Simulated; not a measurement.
# Run report: Ga4As3P, single-point calculation

Ga4As3P (Cm, 8 atoms in the cell), computed with DFT, r2SCAN, plane waves, PAW.

The structure was built on a prototype by a generator; it need not be a known phase. The run did not end well. The geometry comes from this level: r2SCAN.

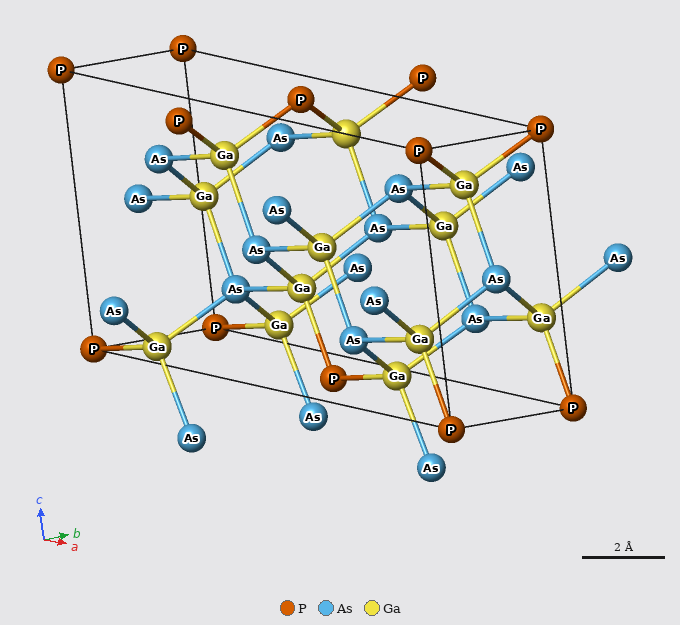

The structure as given in the input (ball-and-stick view of the cell 2 times as large as that of the calculation, set on its symmetry axes, seen at an oblique angle; bonded neighbours outside the cell are drawn too). Near neighbours in the crystal (not all of them lie inside the picture): P has 4 Ga at 2.37 to 2.40 Å; As has 4 Ga at 2.43 to 2.47 Å; Ga has 2 As at 2.45 to 2.47 Å and 2 P at 2.40 Å; Ga has 3 As at 2.44 to 2.45 Å and 1 P at 2.37 to 2.38 Å; Ga has 4 As at 2.43 to 2.45 Å.

Input
```yaml
crystal:
  lattice:
    - [6.5793167118, -1.9852385558, -0.0017143402]
    - [6.5793167118, 1.9852385558, -0.0017143402]
    - [-1.1980027241, 0.0, 6.7654422102]
  atoms:
    - { symbol: P, position: [-0.000319306, -0.000319306, -0.0003347634] }
    - { symbol: As, position: [0.5001899203, 0.5001899203, 0.5002460192] }
    - { symbol: As, position: [0.7492823567, 0.7492823567, 0.2471277734] }
    - { symbol: As, position: [0.2508406886, 0.2508406886, 0.7529543853] }
    - { symbol: Ga, position: [0.4399528071, 0.4399528071, 0.8204434584] }
    - { symbol: Ga, position: [0.9386652415, 0.9386652415, 0.3056574975] }
    - { symbol: Ga, position: [0.1824511645, 0.1824511645, 0.0613241952] }
    - { symbol: Ga, position: [0.6889371273, 0.6889371273, 0.5625814343] }
kpoints:
  mp_grid: { grid: [6, 6, 4] }
hamiltonian:
  xc: r2scan
scf:
  occupations: { method: fixed }
dielectric: {}
```

Hardware: 4 threads of Arm Neoverse V2, 24 GiB of memory available, shared host.

Command:
```bash
dft run input.yaml --threads 4 --pin off --max-ram 6451MiB --backend cpu --events-out ev --progress --plain --runs-dir out
```

What the program printed
```
Engine: dft, aarch64-unknown-linux-gnu
Pseudopotentials: kind: paw
Pseudopotential: P, paw, valence charge 5, recommended cutoff 500 eV (meta_gga), P.paw
Pseudopotential: As, paw, valence charge 15, recommended cutoff 500 eV (meta_gga), As.paw
Pseudopotential: Ga, paw, valence charge 13, recommended cutoff 500 eV (meta_gga), Ga.paw
Functional definition: r2SCAN
  parameter k0 = 0.174
  parameter k1 = 0.065
  parameter a1 = 4.9479
  exchange = r2scan_x(k0 = k0, k1 = k1, a1 = a1)
  correlation = r2scan_c
Crystal: 8 atoms, lattice volume = 176.726 Å³
Basis set: ecut = 500 eV, 4487 PW (Γ), exchange–correlation on 216×216×216 points (64 copies of the dense FFT grid, shifted against one another)
Bands: 62, of which v1, the nominal top of the filled ones, is band 51 counted from 1 (50 counted from 0)
Symmetry: 2 space group operations
k-points: 76 of 144 (irreducible under 1 space group operation, time reversal used)
Non-local potential: P, projectors of the file, l = 0: 2, l = 1: 2, l = 2: 2
Non-local potential: As, projectors of the file, l = 0: 2, l = 1: 2, l = 2: 3, l = 3: 1
Non-local potential: Ga, projectors of the file, l = 0: 2, l = 1: 2, l = 2: 3, l = 3: 1
PAW form: soft (Blöchl's): semilocal exchange-correlation on the pseudo side does not see the compensation charge
PAW frozen core: P, regenerated for the run's functional (the file was generated under x = pbe(κ = 0.804, μ = 0.2195149727645171), c = pbe(β = 0.06672455060314922))
PAW frozen core: As, regenerated for the run's functional (the file was generated under x = pbe(κ = 0.804, μ = 0.2195149727645171), c = pbe(β = 0.06672455060314922))
PAW frozen core: Ga, regenerated for the run's functional (the file was generated under x = pbe(κ = 0.804, μ = 0.2195149727645171), c = pbe(β = 0.06672455060314922))
PAW one-centre angular grid: P, 302 points (default); XC on 160 Gauss nodes
PAW one-centre angular grid: As, 590 points (default); XC on 160 Gauss nodes
PAW one-centre angular grid: Ga, 590 points (default); XC on 160 Gauss nodes
Initial density: superposition of atomic densities (neutral atoms: chi_scale 0, normalization atom), corrected by the library's trained network
Initial wavefunctions: pseudopotential atomic-orbital guess
Functional: x = r2scan, c = r2scan; τ floored in thin density (d = 2e-4 eV/Å³)
SCF iter   1: F=—  HF=-30517.670654 eV  |F-HF|=—  |Δ(HF+E_count)|=         —  Δρ=8.26e-3  dr2=5.94e-2  dr2_τ=1.98e-2  ethr=1.77e-3  ⟨swp⟩=5.2  Hψ=15129  notcnv=0  defer=634
preconditioner: auto → Resta (q_TF=auto, 2.489 Å⁻¹)  ε∞=3.4  [insulator: Δε(μ)=1.204 eV  Ē_g=15.241 eV  n_scr=50 (ndim 8)  ℏωp=23.7 eV  f_vac=0.066  ε∞_Penn≈3.4]
SCF iter   2: F=—  HF=-30517.703597 eV  |F-HF|=—  |Δ(HF+E_count)|=   3.29e-2  Δρ=1.99e-3  dr2=4.85e-3  dr2_τ=2.54e-4  ethr=5.83e-5  ⟨swp⟩=3.0  Hψ=9681  notcnv=0  defer=684
SCF iter   3: F=—  HF=-30517.702460 eV  |F-HF|=—  |Δ(HF+E_count)|=   1.14e-3  Δρ=1.81e-3  dr2=2.60e-3  dr2_τ=2.59e-5  ethr=4.76e-6  ⟨swp⟩=2.0  Hψ=7224  notcnv=0  defer=684
SCF iter   4: F=—  HF=-30517.702880 eV  |F-HF|=—  |Δ(HF+E_count)|=   4.20e-4  Δρ=3.12e-4  dr2=1.75e-4  dr2_τ=3.06e-6  ethr=2.55e-6  ⟨swp⟩=2.6  Hψ=7116  notcnv=0  defer=684
SCF iter   5: F=—  HF=-30517.702852 eV  |F-HF|=—  |Δ(HF+E_count)|=   2.80e-5  Δρ=9.44e-5  dr2=1.70e-5  dr2_τ=4.17e-7  ethr=1.72e-7  ⟨swp⟩=2.0  Hψ=8212  notcnv=0  defer=662
SCF iter   6: F=—  HF=-30517.702861 eV  |F-HF|=—  |Δ(HF+E_count)|=   9.01e-6  Δρ=3.77e-5  dr2=3.85e-6  dr2_τ=8.42e-8  ethr=1.66e-8  ⟨swp⟩=3.0  Hψ=9395  notcnv=0  defer=640
SCF iter   7: F=—  HF=-30517.702843 eV  |F-HF|=—  |Δ(HF+E_count)|=   1.80e-5  Δρ=7.25e-6  dr2=1.50e-7  dr2_τ=1.70e-9  ethr=3.77e-9  ⟨swp⟩=2.0  Hψ=5665  notcnv=0  defer=636
SCF iter   8: F=—  HF=-30517.702843 eV  |F-HF|=—  |Δ(HF+E_count)|=   7.18e-8  Δρ=4.53e-6  dr2=2.78e-8  dr2_τ=3.84e-10  ethr=1.47e-10  ⟨swp⟩=2.0  Hψ=8212  notcnv=0  defer=636
SCF iter   9: F=—  HF=-30517.702843 eV  |F-HF|=—  |Δ(HF+E_count)|=   2.88e-8  Δρ=1.18e-6  dr2=3.24e-9  dr2_τ=6.27e-11  ethr=2.72e-11  ⟨swp⟩=2.0  Hψ=8212  notcnv=0  defer=637
SCF iter  10: F=—  HF=-30517.702843 eV  |F-HF|=—  |Δ(HF+E_count)|=  8.04e-10  Δρ=3.18e-7  dr2=2.82e-10  dr2_τ=4.08e-12  ethr=3.17e-12  ⟨swp⟩=2.0  Hψ=8212  notcnv=0  defer=636
SCF iter  11: F=—  HF=-30517.702843 eV  |F-HF|=—  |Δ(HF+E_count)|=  6.18e-11  Δρ=1.81e-7  dr2=6.12e-11  dr2_τ=1.11e-12  ethr=1.00e-12  ⟨swp⟩=12.2  Hψ=22563  notcnv=0
SCF iter  12: F=-30517.702843 eV  HF=-30517.702843 eV  |F-HF|=7.28e-12  |Δ(HF+E_count)|=  3.64e-11  Δρ=5.45e-8  dr2=6.30e-12  dr2_τ=2.84e-13  ethr=1.00e-12  ⟨swp⟩=3.0  Hψ=12439  notcnv=0
SCF 1 converged in 12 iterations: F = -30517.702843 eV  dr2 = 6.30e-12
  greatest PAW one-centre occupation: 0.999 electrons in one spin orbital (limit 2), on the As atom at site 1 (counted from 0), in its partial waves of l = 2
```

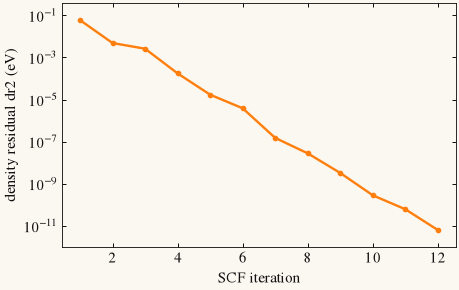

Convergence of the self-consistent field: density residual dr2 against the SCF iteration. The run ended after 12 iterations.

```
NSCF: frozen V_eff on 3 k-points
DFPT response loops at Γ: preconditioner auto → Resta (q_TF=auto, 2.489 Å⁻¹)  ε∞=6.9 (no band partly filled); β = 1.00, the filter's whole step (`scf.mixing.beta` (0.50) is not read by the response loops at its default; to damp them type it under 1.00, their step now; it binds the ground state too); Broyden in place of MSR1
```

Outcome

```json
{"quantity": "outcome", "value": "stopped at the time limit"}
{"quantity": "space group (tolerance 0.01 Å)", "value": "Cm (8)"}
{"quantity": "wall time", "value": "4.6 min (CPU time 18 min)"}
{"quantity": "peak memory", "value": "5.4 GiB"}
```

What went wrong

The run was cut off by its time limit, so the output is incomplete.
